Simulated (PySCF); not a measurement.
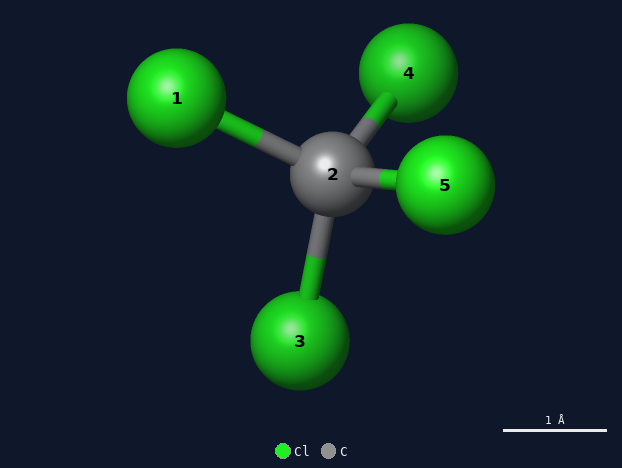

Atoms carry their numbers in the input. The geometry was computed by an optimisation with PBE0-D3(BJ)/def2-SVP. No frequency run is at hand to confirm it as a minimum.

Give these bond angles: Cl1–C2–Cl3.

```
     angle  degrees
Cl1–C2–Cl3    109.5
```

Time and hardware: the PBE0-D3(BJ)/def2-SVP geometry optimisation behind this (5 atoms in its input) took 11 s of wall time on one thread (processor not recorded).
